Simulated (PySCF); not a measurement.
## Geometry relaxation of GeSiH6O2

The run: geometry relaxation of GeSiH6O2, SMILES O[SiH2][O][GeH3]. Method and program: PBE0-D3(BJ)/def2-SVPD geometry optimisation, gas phase (PySCF 2.14.0).

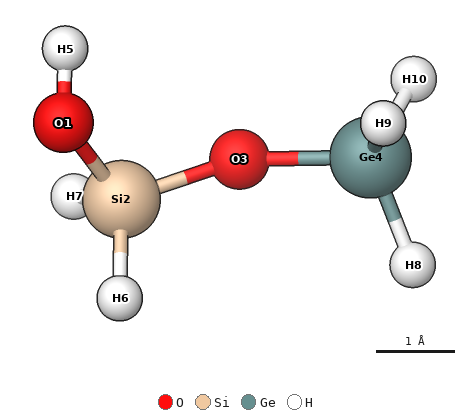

The starting structure (ball-and-stick view, seen at a tilt; atoms are numbered from 1 in the order of the input). Sticks mark near contacts.

Input
```
{"job": {"xc": "PBE0", "basis": "def2-SVPD", "d3": "d3bj", "grid": 2, "kind": "geom"}, "charge": 0, "multiplicity": 1}
O     -2.034016    -0.140198    -1.142018
Si    -1.355510    -0.303073     0.319416
O      0.270866    -0.374208     0.209206
Ge     1.802735     0.414850     0.151034
H     -1.767871    -0.682829    -1.880169
H     -1.815389     0.893166     1.004514
H     -1.670538    -1.587289     0.935301
H      2.032534     1.062580     1.484216
H      1.782047     1.424730    -0.961254
H      2.755142    -0.707730    -0.120246
```

The first line tells a small driver script what to run in PySCF; the rest is the geometry in Å.

Machine: 1 CPU thread, shared host.

Command:
```bash
OMP_NUM_THREADS=1 python <driver script> task.json out
```

Log
```
step   0  E = -2519.63774666  max force = 0.025905
step   1  E = -2519.64401668  max force = 0.017218
step   2  E = -2519.64520593  max force = 0.005481
step   3  E = -2519.64548445  max force = 0.004255
step   4  E = -2519.64578271  max force = 0.005550
step   5  E = -2519.64608782  max force = 0.005936
step   6  E = -2519.64623367  max force = 0.003282
step   7  E = -2519.64630489  max force = 0.000892
step   8  E = -2519.64633902  max force = 0.001506
step   9  E = -2519.64640661  max force = 0.004400
step  10  E = -2519.64647378  max force = 0.003762
step  11  E = -2519.64659994  max force = 0.000916
step  12  E = -2519.64660932  max force = 0.000431
optimisation converged
```

Trajectory as extended XYZ (Å, eV, eV/Å), 13 frames, from step=0 to step=12
```
10
Properties=species:S:1:pos:R:3:forces:R:3 step=0 energy=-68562.83536
O    -2.0340   -0.1402   -1.1420   -0.8094   0.3157  -1.3321
Si   -1.3555   -0.3031    0.3194    0.6451  -0.2307   0.5558
O     0.2709   -0.3742    0.2092   -0.7360  -0.6595   0.0888
Ge    1.8027    0.4148    0.1510    0.6966   0.3738  -0.0741
H    -1.7679   -0.6828   -1.8802    0.0276  -0.1976  -0.1453
H    -1.8154    0.8932    1.0045   -0.2315   0.4404   0.5433
H    -1.6705   -1.5873    0.9353   -0.4393  -0.4263   0.3658
H     2.0325    1.0626    1.4842    0.1861   0.3377   0.6135
H     1.7820    1.4247   -0.9613    0.0488   0.4784  -0.4925
H     2.7551   -0.7077   -0.1202    0.6121  -0.4319  -0.1231
10
Properties=species:S:1:pos:R:3:forces:R:3 step=1 energy=-68563.00597
O    -2.0779   -0.1381   -1.1988    0.0581   0.1144   0.0645
Si   -1.3674   -0.3164    0.3034   -0.1333  -0.0148   0.0694
O     0.2706   -0.4317    0.2155    0.8854   0.2747  -0.0221
Ge    1.8668    0.4387    0.1443   -0.5690  -0.2737   0.0246
H    -1.8733   -0.7881   -1.8736   -0.0195  -0.0430  -0.0034
H    -1.8066    0.8730    1.0837    0.0203   0.0466  -0.0841
H    -1.8543   -1.5712    0.9492    0.0654  -0.0007  -0.0525
H     2.1013    1.1228    1.5162   -0.0740  -0.1139  -0.2171
H     1.8246    1.4771   -1.0066   -0.0365  -0.1710   0.1757
H     2.9135   -0.6701   -0.1265   -0.1967   0.1813   0.0452
10
Properties=species:S:1:pos:R:3:forces:R:3 step=2 energy=-68563.03833
O    -2.0474   -0.1114   -1.1917    0.0433   0.0389   0.0014
Si   -1.3453   -0.3208    0.3089   -0.1153   0.0745   0.0286
O     0.2915   -0.4562    0.2201    0.2818  -0.0686   0.0180
Ge    1.8459    0.4279    0.1432   -0.2699  -0.0684   0.0003
H    -1.8640   -0.7662   -1.8687   -0.0325  -0.0217   0.0021
H    -1.7614    0.8843    1.0762    0.0113   0.0150  -0.0173
H    -1.8444   -1.5735    0.9439    0.0341  -0.0093  -0.0292
H     2.0517    1.1227    1.4969    0.0133   0.0184   0.0112
H     1.7694    1.4419   -1.0076    0.0094   0.0179  -0.0133
H     2.9013   -0.6527   -0.1144    0.0244   0.0033  -0.0018
10
Properties=species:S:1:pos:R:3:forces:R:3 step=3 energy=-68563.04591
O    -2.0280   -0.0890   -1.1875    0.0365   0.0104  -0.0147
Si   -1.3331   -0.3257    0.3120   -0.0795   0.0985  -0.0074
O     0.3033   -0.4880    0.2250   -0.0056  -0.2188   0.0345
Ge    1.8298    0.4190    0.1426    0.0005   0.0983  -0.0190
H    -1.8730   -0.7505   -1.8655   -0.0333  -0.0107   0.0101
H    -1.7233    0.8881    1.0791    0.0031  -0.0052   0.0082
H    -1.8476   -1.5771    0.9336    0.0102  -0.0110  -0.0107
H     2.0191    1.1374    1.4856    0.0181   0.0265   0.0290
H     1.7373    1.4182   -1.0195    0.0139   0.0290  -0.0262
H     2.9127   -0.6363   -0.0987    0.0361  -0.0171  -0.0039
10
Properties=species:S:1:pos:R:3:forces:R:3 step=4 energy=-68563.05403
O    -1.9980   -0.0538   -1.1811    0.0240  -0.0051  -0.0242
Si   -1.3156   -0.3355    0.3160   -0.0062   0.0871  -0.0387
O     0.3198   -0.5463    0.2343   -0.2123  -0.2854   0.0417
Ge    1.8087    0.4088    0.1402    0.2211   0.2304  -0.0344
H    -1.8962   -0.7251   -1.8597   -0.0265  -0.0042   0.0157
H    -1.6628    0.8852    1.0921   -0.0093  -0.0191   0.0285
H    -1.8616   -1.5836    0.9140   -0.0137  -0.0081   0.0080
H     1.9691    1.1708    1.4644    0.0028   0.0155   0.0243
H     1.6960    1.3803   -1.0449    0.0023   0.0157  -0.0202
H     2.9379   -0.6048   -0.0684    0.0176  -0.0268  -0.0007
10
Properties=species:S:1:pos:R:3:forces:R:3 step=5 energy=-68563.06233
O    -1.9475   -0.0040   -1.1717    0.0098   0.0006  -0.0286
Si   -1.2879   -0.3515    0.3216    0.0704   0.0184  -0.0428
O     0.3431   -0.6328    0.2513   -0.2907  -0.2071   0.0344
Ge    1.7816    0.3994    0.1343    0.3052   0.2508  -0.0390
H    -1.9275   -0.6832   -1.8496   -0.0109  -0.0032   0.0153
H    -1.5779    0.8694    1.1205   -0.0181  -0.0227   0.0347
H    -1.8862   -1.5917    0.8831   -0.0300  -0.0004   0.0199
H     1.8894    1.2257    1.4271   -0.0158  -0.0040   0.0073
H     1.6395    1.3200   -1.0896   -0.0119  -0.0079  -0.0046
H     2.9708   -0.5554   -0.0201   -0.0079  -0.0244   0.0034
10
Properties=species:S:1:pos:R:3:forces:R:3 step=6 energy=-68563.06630
O    -1.9194    0.0230   -1.1665    0.0041   0.0133  -0.0210
Si   -1.2753   -0.3610    0.3248    0.0762  -0.0207  -0.0179
O     0.3525   -0.6708    0.2621   -0.1670  -0.0618   0.0184
Ge    1.7740    0.3991    0.1295    0.1688   0.1215  -0.0246
H    -1.9363   -0.6550   -1.8454   -0.0037  -0.0058   0.0084
H    -1.5468    0.8501    1.1451   -0.0160  -0.0146   0.0218
H    -1.9025   -1.5979    0.8634   -0.0196   0.0039   0.0104
H     1.8474    1.2602    1.4025   -0.0157  -0.0100  -0.0037
H     1.6193    1.2831   -1.1198   -0.0104  -0.0149   0.0037
H     2.9844   -0.5348    0.0111   -0.0168  -0.0109   0.0045
10
Properties=species:S:1:pos:R:3:forces:R:3 step=7 energy=-68563.06824
O    -1.9022    0.0459   -1.1606    0.0017   0.0197  -0.0107
Si   -1.2705   -0.3680    0.3283    0.0386  -0.0268   0.0078
O     0.3555   -0.6844    0.2708   -0.0142   0.0459   0.0052
Ge    1.7748    0.4012    0.1249   -0.0007  -0.0173  -0.0071
H    -1.9322   -0.6259   -1.8451   -0.0016  -0.0057   0.0016
H    -1.5445    0.8259    1.1731   -0.0063  -0.0045   0.0052
H    -1.9131   -1.6080    0.8432   -0.0018   0.0009  -0.0038
H     1.8213    1.2914    1.3783   -0.0057  -0.0040  -0.0058
H     1.6189    1.2487   -1.1486   -0.0010  -0.0094   0.0037
H     2.9894   -0.5308    0.0425   -0.0090   0.0012   0.0040
10
Properties=species:S:1:pos:R:3:forces:R:3 step=8 energy=-68563.06916
O    -1.8886    0.0701   -1.1526    0.0024   0.0175  -0.0018
Si   -1.2678   -0.3741    0.3328   -0.0003  -0.0232   0.0177
O     0.3570   -0.6915    0.2796    0.0509   0.0774  -0.0011
Ge    1.7739    0.4004    0.1206   -0.0655  -0.0715   0.0009
H    -1.9243   -0.5926   -1.8457   -0.0009  -0.0028  -0.0019
H    -1.5483    0.8019    1.2006    0.0013   0.0003  -0.0026
H    -1.9183   -1.6212    0.8207    0.0057  -0.0021  -0.0108
H     1.7982    1.3219    1.3513    0.0007   0.0027  -0.0039
H     1.6242    1.2109   -1.1769    0.0048  -0.0033   0.0002
H     2.9913   -0.5297    0.0764    0.0010   0.0049   0.0033
10
Properties=species:S:1:pos:R:3:forces:R:3 step=9 energy=-68563.07100
O    -1.8308    0.1821   -1.1051   -0.0033  -0.0207   0.0235
Si   -1.2592   -0.4010    0.3539   -0.1256  -0.0012   0.0451
O     0.3623   -0.7198    0.3201    0.2262   0.1498  -0.0314
Ge    1.7666    0.3911    0.1000   -0.2242  -0.2073   0.0337
H    -1.8858   -0.4312   -1.8413    0.0031   0.0134  -0.0125
H    -1.5703    0.6887    1.3188    0.0267   0.0157  -0.0192
H    -1.9353   -1.6790    0.7114    0.0253  -0.0068  -0.0301
H     1.6934    1.4527    1.2081    0.0197   0.0256   0.0017
H     1.6603    1.0239   -1.2947    0.0212   0.0152  -0.0123
H     2.9961   -0.5115    0.2356    0.0309   0.0163   0.0016
10
Properties=species:S:1:pos:R:3:forces:R:3 step=10 energy=-68563.07283
O    -1.8394    0.1903   -1.0969   -0.0002  -0.0199   0.0243
Si   -1.2648   -0.4036    0.3568   -0.1132   0.0116   0.0265
O     0.3592   -0.7076    0.3213    0.1934   0.1040  -0.0244
Ge    1.7692    0.3902    0.0981   -0.1883  -0.1616   0.0318
H    -1.8813   -0.4129   -1.8422    0.0017   0.0125  -0.0085
H    -1.5867    0.6731    1.3325    0.0237   0.0126  -0.0166
H    -1.9290   -1.6923    0.6972    0.0232  -0.0072  -0.0230
H     1.6945    1.4699    1.1889    0.0164   0.0229   0.0013
H     1.6812    1.0036   -1.3067    0.0167   0.0126  -0.0132
H     2.9944   -0.5146    0.2579    0.0266   0.0124   0.0018
10
Properties=species:S:1:pos:R:3:forces:R:3 step=11 energy=-68563.07626
O    -1.8351    0.2629   -1.0415    0.0026  -0.0154   0.0153
Si   -1.2720   -0.4264    0.3743   -0.0471   0.0236  -0.0104
O     0.3586   -0.6998    0.3447    0.0237  -0.0220  -0.0146
Ge    1.7626    0.3800    0.0822   -0.0046   0.0043   0.0168
H    -1.8604   -0.2819   -1.8312    0.0032   0.0054  -0.0012
H    -1.6225    0.5742    1.4174    0.0072   0.0009  -0.0027
H    -1.9106   -1.7513    0.6022    0.0017  -0.0049   0.0032
H     1.6316    1.5757    1.0406    0.0026   0.0073  -0.0017
H     1.7534    0.8405   -1.3833    0.0012  -0.0002  -0.0080
H     2.9916   -0.4778    0.4016    0.0095   0.0011   0.0032
10
Properties=species:S:1:pos:R:3:forces:R:3 step=12 energy=-68563.07652
O    -1.8305    0.2792   -1.0292    0.0003  -0.0107   0.0088
Si   -1.2720   -0.4325    0.3770   -0.0144   0.0160  -0.0015
O     0.3599   -0.7044    0.3493   -0.0001  -0.0221  -0.0171
Ge    1.7600    0.3780    0.0792    0.0093   0.0141   0.0094
H    -1.8567   -0.2527   -1.8276    0.0039   0.0027  -0.0017
H    -1.6240    0.5521    1.4343    0.0009  -0.0001  -0.0005
H    -1.9092   -1.7619    0.5821   -0.0006  -0.0001   0.0035
H     1.6106    1.5978    1.0045   -0.0009   0.0027  -0.0012
H     1.7670    0.8018   -1.3978    0.0003  -0.0029  -0.0028
H     2.9922   -0.4614    0.4349    0.0012   0.0005   0.0031
```

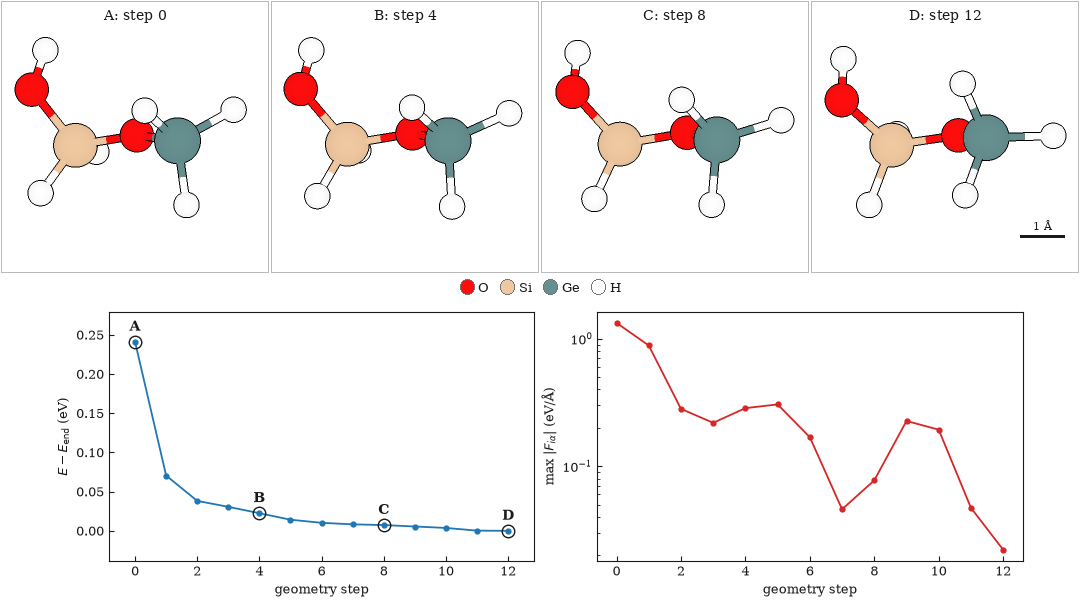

Frames of the relaxation (ball-and-stick view, seen at a tilt) above the curves, on which the letters mark them (steps are counted from 0).

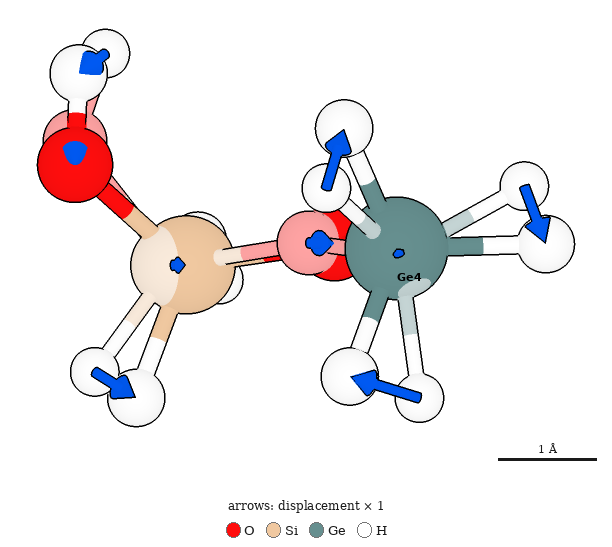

Start (faint) and end (solid) with the displacements as blue arrows, at true length (ball-and-stick view, seen at a tilt). The two geometries are laid on each other by the best rigid fit. The largest move after the best rigid fit is that of H8, 0.81 Å. Largest moves by element: H 0.81 Å, O 0.49 Å, Si 0.16 Å, Ge 0.09 Å. Among the contacts that change: O3–Ge4 1.724 → 1.790 Å, O1–Si2 1.619 → 1.672 Å, Ge4–H8 1.500 → 1.538 Å, Ge4–H10 1.497 → 1.533 Å. Among the angles that change: Si2–O3–Ge4 150.2° → 132.4°, O3–Si2–H7 101.9° → 106.1°, H6–Si2–H7 117.2° → 113.1°. The energy falls by 0.241 eV in 12 geometry steps. Largest force component: 1.3 eV/Å at the start, 0.022 eV/Å at the end. (Atoms are counted from 1 in the order of the input.)

Key numbers

- outcome: converged
- total energy: −2519.646609 hartree
- dipole moment: 1.27 D
- point group: C1
- wall time: 3.2 min
- peak memory: 0.67 GiB

Hardware: one thread of Arm Neoverse V1. The machine was shared with other jobs.
